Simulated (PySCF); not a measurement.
## Geometry relaxation of BH₂ (charge +1)

System: BH₂, charge +1.
Method: B3LYP/def2-TZVP, RKS (PySCF 2.14.0).

The atoms were displaced at random from an optimised geometry. The geometry is that of the parent species in another charge or spin state.

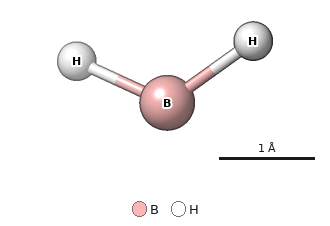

Fig. 1: The input geometry (ball-and-stick view, seen at a tilt).

## The input (job.py)
```python
from pyscf import gto, dft, symm
from pyscf.hessian import thermo
from pyscf.geomopt.geometric_solver import kernel as optimise

mol = gto.Mole()
mol.atom = [
    ('B', (0.298734, -0.182063, 0.150494)),
    ('H', (0.254474, 0.963067, 0.275949)),
    ('H', (-0.571541, -0.810286, -0.371198)),
]
mol.charge = 1
mol.verbose = 3
mol.max_memory = 1860
mol.basis = 'def2-tzvp'
mol.build()

ks = dft.RKS(mol)
ks.xc = 'b3lyp'
ks.conv_tol = 1e-10
ks.grids.level = 4
ks = ks.newton()
converged, mol_eq = optimise(ks, maxsteps=80)
print('converged:', converged)
print(mol_eq.tostring())

ks.reset(mol_eq)
mol = mol_eq
ks.kernel()
etot = ks.e_tot
print(f'total energy: {etot:.8f} hartree')
hess = ks.Hessian().kernel()
modes = thermo.harmonic_analysis(mol, hess)
thermo.dump_normal_mode(mol, modes)
symm.geom.TOLERANCE = 1e-3  # for the symmetry number
th = thermo.thermo(ks, modes['freq_au'], 298.15, 101325)
thermo.dump_thermo(mol, th)
```

Command:
```bash
OMP_NUM_THREADS=1 python job.py
```

## The program's output
```
#|     Arguments passed to driver run_optimizer():      |#
customengine              <pyscf.geomopt.geometric_solver.PySCFEngine object>
maxiter                   80
----------------------------------------------------------
Custom engine selected.
Bonds will be generated from interatomic distances less than 1.20 times sum of covalent radii
9 internal coordinates being used (instead of 9 Cartesians)
Internal coordinate system (atoms numbered from 1):
Distance 1-2
Distance 1-3
Angle 2-1-3
Translation-X 1-3
Translation-Y 1-3
Translation-Z 1-3
Rotation-A 1-3
Rotation-B 1-3
Rotation-C 1-3
<class 'geometric.internal.Distance'> : 2
<class 'geometric.internal.Angle'> : 1
<class 'geometric.internal.TranslationX'> : 1
<class 'geometric.internal.TranslationY'> : 1
<class 'geometric.internal.TranslationZ'> : 1
<class 'geometric.internal.RotationA'> : 1
<class 'geometric.internal.RotationB'> : 1
<class 'geometric.internal.RotationC'> : 1
> ===== Optimization Info: ====
> Job type: Energy minimization
> Maximum number of optimization cycles: 80
> Initial / maximum trust radius (Angstrom): 0.100 / 0.300
> Convergence Criteria:
> Will converge when all 5 criteria are reached:
>  |Delta-E| < 1.00e-06
>  RMS-Grad  < 3.00e-04
>  Max-Grad  < 4.50e-04
>  RMS-Disp  < 1.20e-03
>  Max-Disp  < 1.80e-03
> === End Optimization Info ===

Geometry optimization cycle 1
Cartesian coordinates (Angstrom)
 Atom        New coordinates             dX        dY        dZ
   B   0.298734  -0.182063   0.150494    0.000000  0.000000  0.000000
   H   0.254474   0.963067   0.275949    0.000000  0.000000  0.000000
   H  -0.571541  -0.810286  -0.371198    0.000000  0.000000  0.000000

WARN: Mole.unit (angstrom) is changed to Bohr

converged SCF energy = -25.5978010137942
--------------- SecondOrderRKS_Scanner gradients ---------------
         x                y                z
0 B     0.0570807508    -0.0135799656     0.0271434995
1 H    -0.0348256372    -0.0170466055    -0.0198314569
2 H    -0.0222550280     0.0306265646    -0.0073120460
----------------------------------------------
cycle 1: E = -25.5978010138  dE = -25.5978  norm(grad) = 0.0869646
Step    0 : Gradient = 5.021e-02/6.465e-02 (rms/max) Energy = -25.5978010138
Hessian Eigenvalues: 5.00000e-02 5.00000e-02 5.00000e-02 ... 1.60000e-01 2.51533e-01 2.84554e-01

Geometry optimization cycle 2
Cartesian coordinates (Angstrom)
 Atom        New coordinates             dX        dY        dZ
   B   0.206825  -0.136759   0.109815   -0.091909  0.045304 -0.040679
   H   0.332689   1.013356   0.322038    0.078215  0.050289  0.046089
   H  -0.557847  -0.905879  -0.376608    0.013694 -0.095593 -0.005410
converged SCF energy = -25.6205986125789
--------------- SecondOrderRKS_Scanner gradients ---------------
         x                y                z
0 B     0.0410654401    -0.0187125713     0.0183730479
1 H    -0.0227088806     0.0025932095    -0.0111614834
2 H    -0.0183563760     0.0161195046    -0.0072115798
----------------------------------------------
cycle 2: E = -25.6205986126  dE = -0.0227976  norm(grad) = 0.0605797
Step    1 : Displace = 1.037e-01/1.102e-01 (rms/max) Trust = 1.000e-01 (=) Grad = 3.498e-02/4.872e-02 (rms/max) E (change) = -25.6205986126 (-2.280e-02) Quality = 1.149
Hessian Eigenvalues: 5.00000e-02 5.00000e-02 5.00000e-02 ... 9.45551e-02 2.51653e-01 3.00091e-01

Geometry optimization cycle 3
Cartesian coordinates (Angstrom)
 Atom        New coordinates             dX        dY        dZ
   B   0.050798  -0.045935   0.042556   -0.156026  0.090824 -0.067259
   H   0.432291   1.012838   0.372395    0.099602 -0.000518  0.050357
   H  -0.501432  -0.996193  -0.359706    0.056416 -0.090314  0.016902
converged SCF energy = -25.6382176258985
--------------- SecondOrderRKS_Scanner gradients ---------------
         x                y                z
0 B     0.0097786380    -0.0074830098     0.0039841957
1 H    -0.0058373762     0.0018174377    -0.0027203851
2 H    -0.0039413054     0.0056654851    -0.0012637557
----------------------------------------------
cycle 3: E = -25.6382176259  dE = -0.017619  norm(grad) = 0.0161709
Step    2 : Displace = 1.428e-01/1.927e-01 (rms/max) Trust = 1.414e-01 (+) Grad = 9.336e-03/1.294e-02 (rms/max) E (change) = -25.6382176259 (-1.762e-02) Quality = 1.072
Updating Hessian using 2 steps from history
Hessian Eigenvalues: 5.00000e-02 5.00000e-02 5.00000e-02 ... 8.35726e-02 2.52676e-01 2.99756e-01

Geometry optimization cycle 4
Cartesian coordinates (Angstrom)
 Atom        New coordinates             dX        dY        dZ
   B  -0.003122  -0.011257   0.019736   -0.053920  0.034678 -0.022820
   H   0.462705   1.000594   0.386207    0.030414 -0.012244  0.013812
   H  -0.477925  -1.018625  -0.350700    0.023507 -0.022432  0.009006
converged SCF energy = -25.6395655088843
--------------- SecondOrderRKS_Scanner gradients ---------------
         x                y                z
0 B     0.0007313948     0.0001313046     0.0003872154
1 H    -0.0006214569    -0.0006169599    -0.0003942225
2 H    -0.0001099523     0.0004856520     0.0000070118
----------------------------------------------
cycle 4: E = -25.6395655089  dE = -0.00134788  norm(grad) = 0.00136835
Step    3 : Displace = 4.841e-02/6.805e-02 (rms/max) Trust = 2.000e-01 (+) Grad = 7.900e-04/9.603e-04 (rms/max) E (change) = -25.6395655089 (-1.348e-03) Quality = 1.048
Hessian Eigenvalues: 5.00000e-02 5.00000e-02 5.00000e-02 ... 7.97124e-02 2.52180e-01 2.99071e-01

Geometry optimization cycle 5
Cartesian coordinates (Angstrom)
 Atom        New coordinates             dX        dY        dZ
   B  -0.006064  -0.009743   0.018442   -0.002943  0.001515 -0.001294
   H   0.464616   1.000858   0.387207    0.001911  0.000264  0.000999
   H  -0.476892  -1.020404  -0.350405    0.001032 -0.001779  0.000295
converged SCF energy = -25.6395705653948
--------------- SecondOrderRKS_Scanner gradients ---------------
         x                y                z
0 B     0.0000349135     0.0000592575     0.0000253291
1 H    -0.0000347963    -0.0000667279    -0.0000261938
2 H    -0.0000001174     0.0000074704     0.0000008647
----------------------------------------------
cycle 5: E = -25.6395705654  dE = -5.05651e-06  norm(grad) = 0.000108527
Step    4 : Displace = 2.687e-03/3.554e-03 (rms/max) Trust = 2.828e-01 (+) Grad = 6.266e-05/7.968e-05 (rms/max) E (change) = -25.6395705654 (-5.057e-06) Quality = 1.032
Hessian Eigenvalues: 5.00000e-02 5.00000e-02 5.00000e-02 ... 8.02555e-02 2.52282e-01 2.87296e-01

Geometry optimization cycle 6
Cartesian coordinates (Angstrom)
 Atom        New coordinates             dX        dY        dZ
   B  -0.006113  -0.009762   0.018415   -0.000049 -0.000019 -0.000027
   H   0.464665   1.000942   0.387241    0.000050  0.000084  0.000034
   H  -0.476893  -1.020468  -0.350412   -0.000001 -0.000065 -0.000007
converged SCF energy = -25.639570577318
--------------- SecondOrderRKS_Scanner gradients ---------------
         x                y                z
0 B     0.0000006097     0.0000013402     0.0000004851
1 H    -0.0000010329    -0.0000020454    -0.0000007556
2 H     0.0000004232     0.0000007053     0.0000002706
----------------------------------------------
cycle 6: E = -25.6395705773  dE = -1.19233e-08  norm(grad) = 2.99572e-06
```

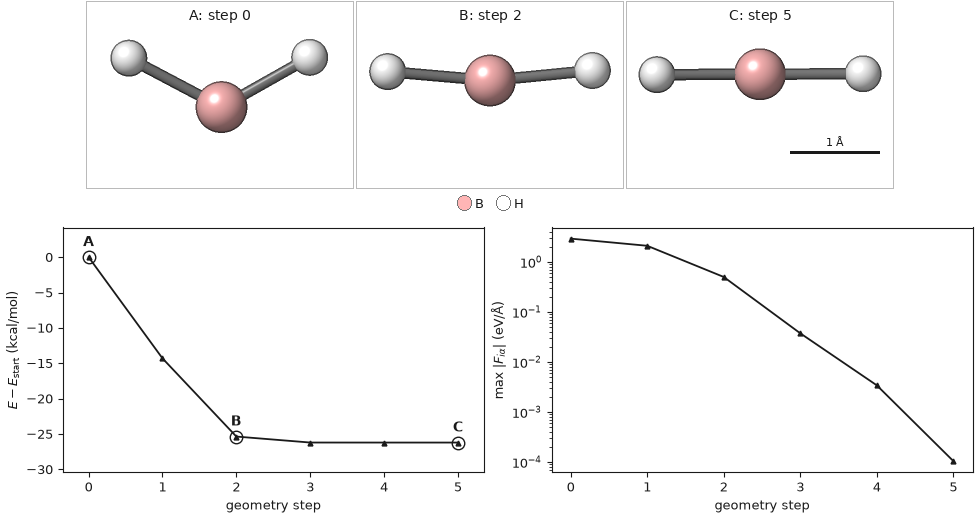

Fig. 2: Frames of the relaxation (ball-and-stick view, seen on its broad side) above the curves, on which the letters mark them (steps are counted from 0).

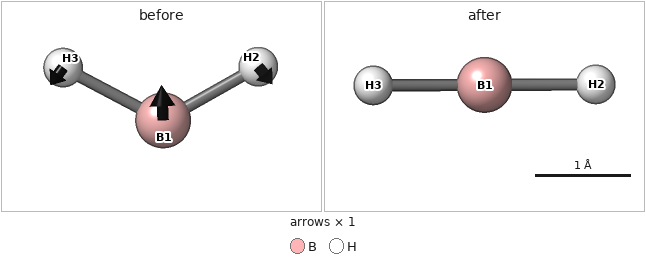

Fig. 3: Before (left) and after (right) the relaxation, at one scale (ball-and-stick view, seen on its broad side). The black arrows give the displacements, at true length. Over 5 geometry steps the energy falls by 26.2 kcal/mol. Largest force component: 2.9 eV/Å at the start, 0.00011 eV/Å at the end. The atom that moves furthest after the best rigid fit is B1 (0.37 Å). Largest moves by element: B 0.37 Å, H 0.24 Å. Among the contacts that change: B1–H2 1.153 → 1.174 Å, B1–H3 1.193 → 1.174 Å. Among the angles that change: H2–B1–H3 122.9° → 180.0°. (Atoms are counted from 1 in the order of the input.)

```
Step    5 : Displace = 7.785e-05/1.046e-04 (rms/max) Trust = 3.000e-01 (+) Grad = 1.730e-06/2.413e-06 (rms/max) E (change) = -25.6395705773 (-1.192e-08) Quality = 1.028
Hessian Eigenvalues: 5.00000e-02 5.00000e-02 5.00000e-02 ... 8.02555e-02 2.52282e-01 2.87296e-01
Converged! =D

converged: True
B          -0.00611331       -0.00976181        0.01841480
H           0.46466531        1.00094210        0.38724104
H          -0.47689307       -1.02046823       -0.35041240
converged SCF energy = -25.6395705773196
total energy: -25.63957058 hartree
Mode                                 0                   1                   2
Irrep
Freq [cm^-1]                     1001.5427           1001.5638           2670.2459
Reduced mass [au]                   1.1755              1.1755              1.0080
Force const [Dyne/A]                0.6947              0.6948              4.2346
Char temp [K]                    1440.9969           1441.0273           3841.8894
Normal mode                   x     y     z       x     y     z       x     y     z
       0   B                -0.01 -0.04  0.11    0.11 -0.05 -0.01    0.00  0.00  0.00
       1   H                 0.05  0.20 -0.61   -0.59  0.26  0.04    0.28  0.61  0.22
       2   H                 0.05  0.20 -0.61   -0.59  0.26  0.04   -0.28 -0.61 -0.22
Mode                                 3
Irrep
Freq [cm^-1]                     2961.5757
Reduced mass [au]                   1.1755
Force const [Dyne/A]                6.0748
Char temp [K]                    4261.0480
Normal mode                   x     y     z
       0   B                -0.05 -0.10 -0.04
       1   H                 0.26  0.56  0.20
       2   H                 0.26  0.56  0.20
temperature 298.1500 [K]
pressure 101325.00 [Pa]
Rotational constants [GHz] inf 181.76163 181.76163
Symmetry number 2
Zero-point energy (ZPE) 0.01739 [Eh]   45667.011 [J/mol]
                           tot       elec      trans        rot        vib
Entropy [J/mol/K]       173.260      0.000    140.567     31.915      0.778
Cv [J/mol/K]             23.933      0.000     12.472      8.314      3.147
Cp [J/mol/K]             32.247      0.000     20.786      8.314      3.147
Internal energy [J/mol]                      3718.434   2478.956  45859.415
Internal energy [Eh]   -25.61974  -25.63957
Enthalpy [J/mol]                             6197.391   2478.956  45859.415
Enthalpy [Eh]          -25.61880
Gibbs free energy [J/mol]                  -35712.666  -7036.431  45627.375
Gibbs free energy [Eh] -25.63847
```

## Trajectory as extended XYZ (Å, eV, eV/Å), 6 frames, from step=0 to step=5
```
3
Properties=species:S:1:pos:R:3:forces:R:3 step=0 energy=-696.55165
B     0.2987   -0.1821    0.1505   -2.9352   0.6983  -1.3958
H     0.2545    0.9631    0.2759    1.7908   0.8766   1.0198
H    -0.5715   -0.8103   -0.3712    1.1444  -1.5749   0.3760
3
Properties=species:S:1:pos:R:3:forces:R:3 step=1 energy=-697.17200
B     0.2068   -0.1368    0.1098   -2.1117   0.9622  -0.9448
H     0.3327    1.0134    0.3220    1.1677  -0.1333   0.5739
H    -0.5578   -0.9059   -0.3766    0.9439  -0.8289   0.3708
3
Properties=species:S:1:pos:R:3:forces:R:3 step=2 energy=-697.65144
B     0.0508   -0.0459    0.0426   -0.5028   0.3848  -0.2049
H     0.4323    1.0128    0.3724    0.3002  -0.0935   0.1399
H    -0.5014   -0.9962   -0.3597    0.2027  -0.2913   0.0650
3
Properties=species:S:1:pos:R:3:forces:R:3 step=3 energy=-697.68812
B    -0.0031   -0.0113    0.0197   -0.0376  -0.0068  -0.0199
H     0.4627    1.0006    0.3862    0.0320   0.0317   0.0203
H    -0.4779   -1.0186   -0.3507    0.0057  -0.0250  -0.0004
3
Properties=species:S:1:pos:R:3:forces:R:3 step=4 energy=-697.68826
B    -0.0061   -0.0097    0.0184   -0.0018  -0.0030  -0.0013
H     0.4646    1.0009    0.3872    0.0018   0.0034   0.0013
H    -0.4769   -1.0204   -0.3504    0.0000  -0.0004   0.0000
3
Properties=species:S:1:pos:R:3:forces:R:3 step=5 energy=-697.68826
B    -0.0061   -0.0098    0.0184    0.0000  -0.0001   0.0000
H     0.4647    1.0009    0.3872    0.0001   0.0001   0.0000
H    -0.4769   -1.0205   -0.3504    0.0000   0.0000   0.0000
```

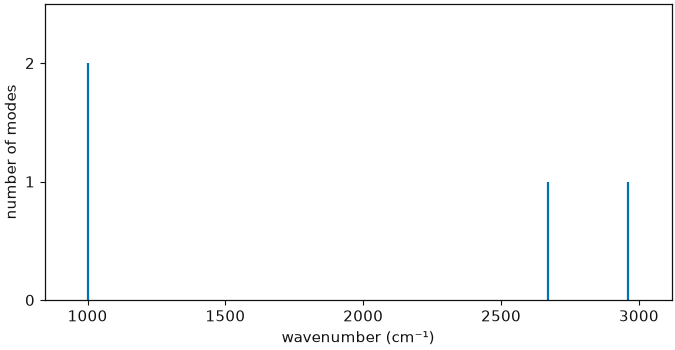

Fig. 4: Harmonic vibrational wavenumbers from the force constants; neighbouring modes closer than 9 cm⁻¹ are counted in one stick. 4 modes from 1002 to 2962 cm⁻¹, none imaginary.

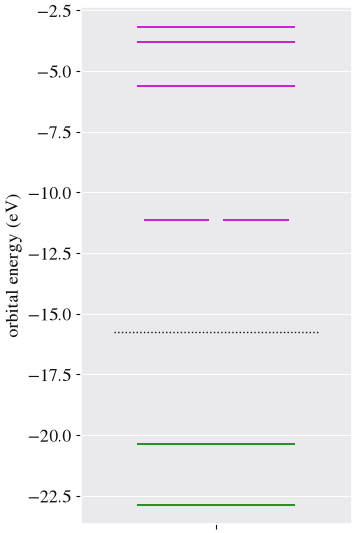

Fig. 5: Orbital energies near the frontier; the dotted line parts filled from empty levels, and levels within 0.02 eV of each other stand side by side. Highest filled −20.36 eV, lowest empty −11.15 eV, 9.21 eV apart.

## Key numbers

```tsv
quantity	value
outcome	converged
total energy	−25.639571 hartree
basis functions	43
HOMO	−20.36 eV
LUMO	−11.15 eV
zero-point energy	0.017394 hartree
wavenumbers, lowest and highest	1002 and 2962 cm⁻¹
hardware	1 thread of Intel Xeon @ 3.00GHz (Skylake/Cascade Lake), 16 GiB of memory available, shared host
wall time	34 s
peak memory	0.59 GiB
```

## Remarks

The record of the run, not the program, notes: dipole of an ion depends on the origin.
